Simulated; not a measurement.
## GeH3F: molecular dynamics (part 1 of 3)

- system: GeH3F
- method: RKS revPBE/def2-SVP

It belongs to a series of runs on one base structure; here: dynamics from the highest image of the converged band.

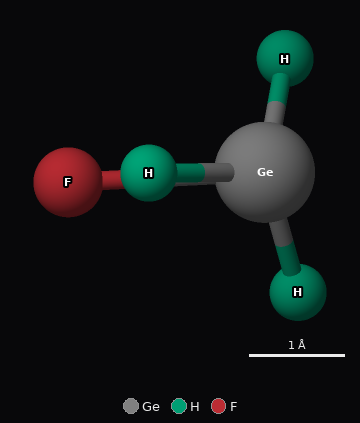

Figure 1. The starting structure (ball-and-stick view, seen at a tilt). Sticks mark near contacts. Bond lengths as drawn: F–Ge 2.07 Å and Ge–H 1.57 to 1.66 Å.

## Input
```yaml
crystal:
  periodic: [false, false, false]
  atoms:
    - { symbol: Ge, position_ang: [-0.277855, 0.0, 0.313738] }
    - { symbol: H, position_ang: [0.963214, 0.0, 1.409925] }
    - { symbol: F, position_ang: [1.793472, 0.0, 0.434914] }
    - { symbol: H, position_ang: [-0.581416, 1.234449, -0.613738] }
    - { symbol: H, position_ang: [-0.581416, -1.234449, -0.613738] }
basis:
  gaussian: { orbitals: def2-SVP }
hamiltonian:
  xc: revpbe
md:
  timestep: 0.5
  n_steps: 200
  ensemble: nve
  temperature: 300.0
  initial_velocities: maxwell_boltzmann
  seed: 10801
```

Run on 1 thread of Arm Neoverse V1, 24 GiB of memory available, shared host.

Launched with:
```bash
dft run input.yaml --threads 1 --pin off --max-ram 2048MiB --backend cpu --events-out ev --progress --plain --runs-dir out
```

## Output
```
Engine: dft, aarch64-unknown-linux-gnu
Functional definition: revPBE
  parameter kappa = 1.245
  parameter beta = 0.06672455060314922
  exchange = pbe_x(kappa = kappa, mu = beta*pi^2/3)
  correlation = pbe_c(beta = beta)
673 factors; their error is unknown
mean field evaluation 1: about -59265.3270 eV, gradient 3.7e1 eV
mean field evaluation 2: about -59233.4786 eV, gradient 1.3e2 eV
mean field evaluation 4: about -59267.3933 eV, gradient 9.0e0 eV
mean field evaluation 8: about -59267.5502 eV, gradient 1.6e-1 eV
mean field evaluation 16: about -59267.5052 eV, gradient 8.2e-6 eV
mean field -59267.50522413 eV, -2178.0406440288 hartree, gradient 8.2e-6 eV, S^2 0.000000; 0 other end points of the search recorded, 0 dependent functions left out
the calculation of the forces begins
reference -59267.50525834 eV, -2178.0406452860 hartree; 22, 22 occupied and 39, 39 virtual orbitals, 673 factors
md step     0: t =     0.00 fs  T =   300.0 K  F+E_penalty+E_count = -59267.50522413 eV  E_kin = 0.116334 eV  conserved = -59267.38889013 eV  (27 SCF iters)
these checks for a lower state are left out or cut short: starts, cluster_reference, orbital_swaps, neighbouring_geometries, increment
673 factors; their error is unknown
mean field -59267.50383562 eV, -2178.0405930022 hartree, gradient 1.8e-5 eV, S^2 0.000000; 0 other end points of the search recorded, 0 dependent functions left out
the calculation of the forces begins
reference -59267.50386984 eV, -2178.0405942595 hartree; 22, 22 occupied and 39, 39 virtual orbitals, 673 factors
md step     1: t =     0.50 fs  T =   296.5 K  F+E_penalty+E_count = -59267.50383562 eV  E_kin = 0.114975 eV  conserved = -59267.38886044 eV  (27 SCF iters)
[... from here on the SCF iterations and repeated set-up lines of each step are left out, up to the last step ...]
md step     2: t =     1.00 fs  T =   289.1 K  F+E_penalty+E_count = -59267.50091032 eV  E_kin = 0.112099 eV  conserved = -59267.38881104 eV  (27 SCF iters)
md step     3: t =     1.50 fs  T =   279.6 K  F+E_penalty+E_count = -59267.49718141 eV  E_kin = 0.108432 eV  conserved = -59267.38874947 eV  (27 SCF iters)
md step     4: t =     2.00 fs  T =   270.6 K  F+E_penalty+E_count = -59267.49359959 eV  E_kin = 0.104919 eV  conserved = -59267.38868093 eV  (27 SCF iters)
md step     5: t =     2.50 fs  T =   264.6 K  F+E_penalty+E_count = -59267.49122950 eV  E_kin = 0.102616 eV  conserved = -59267.38861303 eV  (27 SCF iters)
md step     6: t =     3.00 fs  T =   264.6 K  F+E_penalty+E_count = -59267.49114010 eV  E_kin = 0.102588 eV  conserved = -59267.38855167 eV  (27 SCF iters)
md step     7: t =     3.50 fs  T =   272.8 K  F+E_penalty+E_count = -59267.49430835 eV  E_kin = 0.105805 eV  conserved = -59267.38850330 eV  (27 SCF iters)
md step     8: t =     4.00 fs  T =   291.5 K  F+E_penalty+E_count = -59267.50152360 eV  E_kin = 0.113050 eV  conserved = -59267.38847386 eV  (27 SCF iters)
md step     9: t =     4.50 fs  T =   321.9 K  F+E_penalty+E_count = -59267.51329166 eV  E_kin = 0.124820 eV  conserved = -59267.38847121 eV  (27 SCF iters)
md step    10: t =     5.00 fs  T =   364.2 K  F+E_penalty+E_count = -59267.52972112 eV  E_kin = 0.141214 eV  conserved = -59267.38850687 eV  (27 SCF iters)
md step    11: t =     5.50 fs  T =   417.2 K  F+E_penalty+E_count = -59267.55037401 eV  E_kin = 0.161779 eV  conserved = -59267.38859501 eV  (27 SCF iters)
md step    12: t =     6.00 fs  T =   477.9 K  F+E_penalty+E_count = -59267.57407617 eV  E_kin = 0.185323 eV  conserved = -59267.38875313 eV  (27 SCF iters)
md step    13: t =     6.50 fs  T =   540.8 K  F+E_penalty+E_count = -59267.59870212 eV  E_kin = 0.209706 eV  conserved = -59267.38899603 eV  (27 SCF iters)
md step    14: t =     7.00 fs  T =   597.5 K  F+E_penalty+E_count = -59267.62103205 eV  E_kin = 0.231713 eV  conserved = -59267.38931896 eV  (26 SCF iters)
md step    15: t =     7.50 fs  T =   637.6 K  F+E_penalty+E_count = -59267.63693405 eV  E_kin = 0.247268 eV  conserved = -59267.38966621 eV  (26 SCF iters)
md step    16: t =     8.00 fs  T =   650.9 K  F+E_penalty+E_count = -59267.64231636 eV  E_kin = 0.252421 eV  conserved = -59267.38989527 eV  (26 SCF iters)
md step    17: t =     8.50 fs  T =   633.0 K  F+E_penalty+E_count = -59267.63527155 eV  E_kin = 0.245479 eV  conserved = -59267.38979209 eV  (26 SCF iters)
md step    18: t =     9.00 fs  T =   592.6 K  F+E_penalty+E_count = -59267.61903029 eV  E_kin = 0.229813 eV  conserved = -59267.38921751 eV  (26 SCF iters)
md step    19: t =     9.50 fs  T =   554.8 K  F+E_penalty+E_count = -59267.60350837 eV  E_kin = 0.215150 eV  conserved = -59267.38835887 eV  (26 SCF iters)
md step    20: t =    10.00 fs  T =   552.5 K  F+E_penalty+E_count = -59267.60203838 eV  E_kin = 0.214242 eV  conserved = -59267.38779676 eV  (26 SCF iters)
md step    21: t =    10.50 fs  T =   605.6 K  F+E_penalty+E_count = -59267.62290312 eV  E_kin = 0.234849 eV  conserved = -59267.38805390 eV  (26 SCF iters)
md step    22: t =    11.00 fs  T =   704.3 K  F+E_penalty+E_count = -59267.66211753 eV  E_kin = 0.273096 eV  conserved = -59267.38902187 eV  (26 SCF iters)
md step    23: t =    11.50 fs  T =   812.6 K  F+E_penalty+E_count = -59267.70514426 eV  E_kin = 0.315100 eV  conserved = -59267.39004445 eV  (24 SCF iters)
md step    24: t =    12.00 fs  T =   891.6 K  F+E_penalty+E_count = -59267.73632059 eV  E_kin = 0.345763 eV  conserved = -59267.39055779 eV  (24 SCF iters)
md step    25: t =    12.50 fs  T =   920.2 K  F+E_penalty+E_count = -59267.74727587 eV  E_kin = 0.356819 eV  conserved = -59267.39045703 eV  (23 SCF iters)
md step    26: t =    13.00 fs  T =   899.9 K  F+E_penalty+E_count = -59267.73892041 eV  E_kin = 0.348961 eV  conserved = -59267.38995920 eV  (23 SCF iters)
md step    27: t =    13.50 fs  T =   848.9 K  F+E_penalty+E_count = -59267.71852921 eV  E_kin = 0.329197 eV  conserved = -59267.38933262 eV  (23 SCF iters)
md step    28: t =    14.00 fs  T =   791.6 K  F+E_penalty+E_count = -59267.69572723 eV  E_kin = 0.306966 eV  conserved = -59267.38876079 eV  (23 SCF iters)
md step    29: t =    14.50 fs  T =   751.0 K  F+E_penalty+E_count = -59267.67954721 eV  E_kin = 0.291213 eV  conserved = -59267.38833455 eV  (23 SCF iters)
md step    30: t =    15.00 fs  T =   744.6 K  F+E_penalty+E_count = -59267.67682853 eV  E_kin = 0.288731 eV  conserved = -59267.38809792 eV  (23 SCF iters)
md step    31: t =    15.50 fs  T =   782.1 K  F+E_penalty+E_count = -59267.69138239 eV  E_kin = 0.303293 eV  conserved = -59267.38808955 eV  (23 SCF iters)
md step    32: t =    16.00 fs  T =   863.8 K  F+E_penalty+E_count = -59267.72332171 eV  E_kin = 0.334957 eV  conserved = -59267.38836447 eV  (24 SCF iters)
md step    33: t =    16.50 fs  T =   978.1 K  F+E_penalty+E_count = -59267.76826039 eV  E_kin = 0.379280 eV  conserved = -59267.38898059 eV  (24 SCF iters)
md step    34: t =    17.00 fs  T =  1100.4 K  F+E_penalty+E_count = -59267.81663185 eV  E_kin = 0.426700 eV  conserved = -59267.38993143 eV  (24 SCF iters)
md step    35: t =    17.50 fs  T =  1194.4 K  F+E_penalty+E_count = -59267.85419144 eV  E_kin = 0.463182 eV  conserved = -59267.39100934 eV  (24 SCF iters)
md step    36: t =    18.00 fs  T =  1222.3 K  F+E_penalty+E_count = -59267.86566543 eV  E_kin = 0.473993 eV  conserved = -59267.39167240 eV  (23 SCF iters)
md step    37: t =    18.50 fs  T =  1165.7 K  F+E_penalty+E_count = -59267.84318112 eV  E_kin = 0.452018 eV  conserved = -59267.39116349 eV  (24 SCF iters)
md step    38: t =    19.00 fs  T =  1051.2 K  F+E_penalty+E_count = -59267.79687499 eV  E_kin = 0.407618 eV  conserved = -59267.38925679 eV  (24 SCF iters)
md step    39: t =    19.50 fs  T =   952.4 K  F+E_penalty+E_count = -59267.75652474 eV  E_kin = 0.369334 eV  conserved = -59267.38719097 eV  (23 SCF iters)
md step    40: t =    20.00 fs  T =   943.0 K  F+E_penalty+E_count = -59267.75260252 eV  E_kin = 0.365659 eV  conserved = -59267.38694323 eV  (24 SCF iters)
md step    41: t =    20.50 fs  T =  1031.2 K  F+E_penalty+E_count = -59267.78866375 eV  E_kin = 0.399869 eV  conserved = -59267.38879489 eV  (23 SCF iters)
md step    42: t =    21.00 fs  T =  1151.9 K  F+E_penalty+E_count = -59267.83759434 eV  E_kin = 0.446671 eV  conserved = -59267.39092318 eV  (25 SCF iters)
md step    43: t =    21.50 fs  T =  1225.4 K  F+E_penalty+E_count = -59267.86692633 eV  E_kin = 0.475174 eV  conserved = -59267.39175269 eV  (24 SCF iters)
md step    44: t =    22.00 fs  T =  1214.7 K  F+E_penalty+E_count = -59267.86225040 eV  E_kin = 0.471021 eV  conserved = -59267.39122892 eV  (24 SCF iters)
md step    45: t =    22.50 fs  T =  1133.7 K  F+E_penalty+E_count = -59267.82971246 eV  E_kin = 0.439629 eV  conserved = -59267.39008383 eV  (24 SCF iters)
md step    46: t =    23.00 fs  T =  1023.9 K  F+E_penalty+E_count = -59267.78598586 eV  E_kin = 0.397032 eV  conserved = -59267.38895435 eV  (24 SCF iters)
md step    47: t =    23.50 fs  T =   929.1 K  F+E_penalty+E_count = -59267.74844457 eV  E_kin = 0.360295 eV  conserved = -59267.38815004 eV  (24 SCF iters)
md step    48: t =    24.00 fs  T =   882.2 K  F+E_penalty+E_count = -59267.72984947 eV  E_kin = 0.342085 eV  conserved = -59267.38776407 eV  (24 SCF iters)
md step    49: t =    24.50 fs  T =   899.0 K  F+E_penalty+E_count = -59267.73643014 eV  E_kin = 0.348619 eV  conserved = -59267.38781138 eV  (24 SCF iters)
md step    50: t =    25.00 fs  T =   977.6 K  F+E_penalty+E_count = -59267.76740724 eV  E_kin = 0.379106 eV  conserved = -59267.38830173 eV  (24 SCF iters)
md step    51: t =    25.50 fs  T =  1097.7 K  F+E_penalty+E_count = -59267.81488704 eV  E_kin = 0.425659 eV  conserved = -59267.38922817 eV  (24 SCF iters)
md step    52: t =    26.00 fs  T =  1221.8 K  F+E_penalty+E_count = -59267.86426995 eV  E_kin = 0.473789 eV  conserved = -59267.39048054 eV  (23 SCF iters)
md step    53: t =    26.50 fs  T =  1301.9 K  F+E_penalty+E_count = -59267.89653533 eV  E_kin = 0.504858 eV  conserved = -59267.39167742 eV  (23 SCF iters)
md step    54: t =    27.00 fs  T =  1296.3 K  F+E_penalty+E_count = -59267.89472889 eV  E_kin = 0.502671 eV  conserved = -59267.39205833 eV  (23 SCF iters)
md step    55: t =    27.50 fs  T =  1198.4 K  F+E_penalty+E_count = -59267.85554738 eV  E_kin = 0.464704 eV  conserved = -59267.39084310 eV  (23 SCF iters)
md step    56: t =    28.00 fs  T =  1060.7 K  F+E_penalty+E_count = -59267.79966150 eV  E_kin = 0.411310 eV  conserved = -59267.38835111 eV  (23 SCF iters)
md step    57: t =    28.50 fs  T =   975.7 K  F+E_penalty+E_count = -59267.76499182 eV  E_kin = 0.378367 eV  conserved = -59267.38662521 eV  (24 SCF iters)
md step    58: t =    29.00 fs  T =  1004.1 K  F+E_penalty+E_count = -59267.77682413 eV  E_kin = 0.389374 eV  conserved = -59267.38745026 eV  (23 SCF iters)
md step    59: t =    29.50 fs  T =  1117.3 K  F+E_penalty+E_count = -59267.82317961 eV  E_kin = 0.433278 eV  conserved = -59267.38990118 eV  (24 SCF iters)
md step    60: t =    30.00 fs  T =  1226.9 K  F+E_penalty+E_count = -59267.86743840 eV  E_kin = 0.475770 eV  conserved = -59267.39166804 eV  (23 SCF iters)
md step    61: t =    30.50 fs  T =  1262.0 K  F+E_penalty+E_count = -59267.88115405 eV  E_kin = 0.489383 eV  conserved = -59267.39177131 eV  (24 SCF iters)
md step    62: t =    31.00 fs  T =  1210.2 K  F+E_penalty+E_count = -59267.86004625 eV  E_kin = 0.469296 eV  conserved = -59267.39075039 eV  (23 SCF iters)
md step    63: t =    31.50 fs  T =  1104.6 K  F+E_penalty+E_count = -59267.81781004 eV  E_kin = 0.428349 eV  conserved = -59267.38946067 eV  (23 SCF iters)
md step    64: t =    32.00 fs  T =   993.3 K  F+E_penalty+E_count = -59267.77360357 eV  E_kin = 0.385180 eV  conserved = -59267.38842349 eV  (24 SCF iters)
md step    65: t =    32.50 fs  T =   917.3 K  F+E_penalty+E_count = -59267.74354305 eV  E_kin = 0.355716 eV  conserved = -59267.38782699 eV  (24 SCF iters)
md step    66: t =    33.00 fs  T =   901.1 K  F+E_penalty+E_count = -59267.73714251 eV  E_kin = 0.349440 eV  conserved = -59267.38770280 eV  (23 SCF iters)
md step    67: t =    33.50 fs  T =   949.9 K  F+E_penalty+E_count = -59267.75640429 eV  E_kin = 0.368354 eV  conserved = -59267.38805031 eV  (23 SCF iters)
md step    68: t =    34.00 fs  T =  1049.2 K  F+E_penalty+E_count = -59267.79573354 eV  E_kin = 0.406866 eV  conserved = -59267.38886718 eV  (23 SCF iters)
md step    69: t =    34.50 fs  T =  1165.9 K  F+E_penalty+E_count = -59267.84219782 eV  E_kin = 0.452109 eV  conserved = -59267.39008908 eV  (24 SCF iters)
md step    70: t =    35.00 fs  T =  1252.4 K  F+E_penalty+E_count = -59267.87707671 eV  E_kin = 0.485643 eV  conserved = -59267.39143342 eV  (23 SCF iters)
md step    71: t =    35.50 fs  T =  1260.4 K  F+E_penalty+E_count = -59267.88097357 eV  E_kin = 0.488753 eV  conserved = -59267.39222068 eV  (23 SCF iters)
md step    72: t =    36.00 fs  T =  1168.3 K  F+E_penalty+E_count = -59267.84455901 eV  E_kin = 0.453028 eV  conserved = -59267.39153085 eV  (23 SCF iters)
md step    73: t =    36.50 fs  T =  1011.7 K  F+E_penalty+E_count = -59267.78148106 eV  E_kin = 0.392304 eV  conserved = -59267.38917703 eV  (23 SCF iters)
md step    74: t =    37.00 fs  T =   881.9 K  F+E_penalty+E_count = -59267.72883253 eV  E_kin = 0.341992 eV  conserved = -59267.38684023 eV  (23 SCF iters)
md step    75: t =    37.50 fs  T =   862.7 K  F+E_penalty+E_count = -59267.72140644 eV  E_kin = 0.334531 eV  conserved = -59267.38687505 eV  (23 SCF iters)
md step    76: t =    38.00 fs  T =   952.9 K  F+E_penalty+E_count = -59267.75871969 eV  E_kin = 0.369509 eV  conserved = -59267.38921076 eV  (23 SCF iters)
md step    77: t =    38.50 fs  T =  1069.0 K  F+E_penalty+E_count = -59267.80597466 eV  E_kin = 0.414519 eV  conserved = -59267.39145577 eV  (23 SCF iters)
md step    78: t =    39.00 fs  T =  1123.3 K  F+E_penalty+E_count = -59267.82759448 eV  E_kin = 0.435576 eV  conserved = -59267.39201896 eV  (24 SCF iters)
md step    79: t =    39.50 fs  T =  1084.7 K  F+E_penalty+E_count = -59267.81178568 eV  E_kin = 0.420628 eV  conserved = -59267.39115766 eV  (24 SCF iters)
md step    80: t =    40.00 fs  T =   977.9 K  F+E_penalty+E_count = -59267.76901649 eV  E_kin = 0.379216 eV  conserved = -59267.38980023 eV  (24 SCF iters)
md step    81: t =    40.50 fs  T =   851.8 K  F+E_penalty+E_count = -59267.71890611 eV  E_kin = 0.330298 eV  conserved = -59267.38860811 eV  (24 SCF iters)
md step    82: t =    41.00 fs  T =   752.6 K  F+E_penalty+E_count = -59267.67969896 eV  E_kin = 0.291849 eV  conserved = -59267.38785025 eV  (24 SCF iters)
md step    83: t =    41.50 fs  T =   711.2 K  F+E_penalty+E_count = -59267.66336614 eV  E_kin = 0.275781 eV  conserved = -59267.38758480 eV  (25 SCF iters)
md step    84: t =    42.00 fs  T =   738.4 K  F+E_penalty+E_count = -59267.67416664 eV  E_kin = 0.286353 eV  conserved = -59267.38781342 eV  (25 SCF iters)
md step    85: t =    42.50 fs  T =   824.9 K  F+E_penalty+E_count = -59267.70842581 eV  E_kin = 0.319888 eV  conserved = -59267.38853755 eV  (25 SCF iters)
md step    86: t =    43.00 fs  T =   941.1 K  F+E_penalty+E_count = -59267.75467193 eV  E_kin = 0.364957 eV  conserved = -59267.38971478 eV  (24 SCF iters)
md step    87: t =    43.50 fs  T =  1041.0 K  F+E_penalty+E_count = -59267.79480337 eV  E_kin = 0.403689 eV  conserved = -59267.39111428 eV  (24 SCF iters)
md step    88: t =    44.00 fs  T =  1073.6 K  F+E_penalty+E_count = -59267.80842494 eV  E_kin = 0.416305 eV  conserved = -59267.39212033 eV  (23 SCF iters)
md step    89: t =    44.50 fs  T =  1008.4 K  F+E_penalty+E_count = -59267.78282222 eV  E_kin = 0.391043 eV  conserved = -59267.39177960 eV  (23 SCF iters)
md step    90: t =    45.00 fs  T =   869.1 K  F+E_penalty+E_count = -59267.72667676 eV  E_kin = 0.337030 eV  conserved = -59267.38964639 eV  (23 SCF iters)
md step    91: t =    45.50 fs  T =   741.0 K  F+E_penalty+E_count = -59267.67441637 eV  E_kin = 0.287327 eV  conserved = -59267.38708958 eV  (23 SCF iters)
md step    92: t =    46.00 fs  T =   716.4 K  F+E_penalty+E_count = -59267.66445802 eV  E_kin = 0.277817 eV  conserved = -59267.38664139 eV  (23 SCF iters)
md step    93: t =    46.50 fs  T =   811.3 K  F+E_penalty+E_count = -59267.70340704 eV  E_kin = 0.314617 eV  conserved = -59267.38879025 eV  (23 SCF iters)
md step    94: t =    47.00 fs  T =   949.2 K  F+E_penalty+E_count = -59267.75935957 eV  E_kin = 0.368095 eV  conserved = -59267.39126470 eV  (23 SCF iters)
md step    95: t =    47.50 fs  T =  1035.2 K  F+E_penalty+E_count = -59267.79355318 eV  E_kin = 0.401425 eV  conserved = -59267.39212855 eV  (23 SCF iters)
md step    96: t =    48.00 fs  T =  1026.8 K  F+E_penalty+E_count = -59267.78956076 eV  E_kin = 0.398156 eV  conserved = -59267.39140455 eV  (24 SCF iters)
md step    97: t =    48.50 fs  T =   942.2 K  F+E_penalty+E_count = -59267.75540349 eV  E_kin = 0.365371 eV  conserved = -59267.39003254 eV  (24 SCF iters)
md step    98: t =    49.00 fs  T =   830.0 K  F+E_penalty+E_count = -59267.71060984 eV  E_kin = 0.321849 eV  conserved = -59267.38876116 eV  (25 SCF iters)
md step    99: t =    49.50 fs  T =   739.0 K  F+E_penalty+E_count = -59267.67448995 eV  E_kin = 0.286571 eV  conserved = -59267.38791869 eV  (24 SCF iters)
md step   100: t =    50.00 fs  T =   703.3 K  F+E_penalty+E_count = -59267.66029737 eV  E_kin = 0.272714 eV  conserved = -59267.38758374 eV  (26 SCF iters)
md step   101: t =    50.50 fs  T =   736.6 K  F+E_penalty+E_count = -59267.67340134 eV  E_kin = 0.285643 eV  conserved = -59267.38775798 eV  (25 SCF iters)
md step   102: t =    51.00 fs  T =   831.8 K  F+E_penalty+E_count = -59267.71100639 eV  E_kin = 0.322568 eV  conserved = -59267.38843806 eV  (24 SCF iters)
md step   103: t =    51.50 fs  T =   961.2 K  F+E_penalty+E_count = -59267.76230891 eV  E_kin = 0.372722 eV  conserved = -59267.38958686 eV  (23 SCF iters)
md step   104: t =    52.00 fs  T =  1079.3 K  F+E_penalty+E_count = -59267.80953735 eV  E_kin = 0.418536 eV  conserved = -59267.39100150 eV  (24 SCF iters)
md step   105: t =    52.50 fs  T =  1134.0 K  F+E_penalty+E_count = -59267.83184261 eV  E_kin = 0.439729 eV  conserved = -59267.39211346 eV  (23 SCF iters)
md step   106: t =    53.00 fs  T =  1089.9 K  F+E_penalty+E_count = -59267.81462518 eV  E_kin = 0.422643 eV  conserved = -59267.39198184 eV  (23 SCF iters)
md step   107: t =    53.50 fs  T =   962.6 K  F+E_penalty+E_count = -59267.76330158 eV  E_kin = 0.373277 eV  conserved = -59267.39002493 eV  (24 SCF iters)
md step   108: t =    54.00 fs  T =   831.5 K  F+E_penalty+E_count = -59267.70982480 eV  E_kin = 0.322453 eV  conserved = -59267.38737187 eV  (22 SCF iters)
```

Time and hardware: the revPBE/def2-SVP dynamics run behind this (5 atoms in its input) needed 3.4 min on one thread of Arm Neoverse V1. The machine was shared with other jobs. The program was a development build.
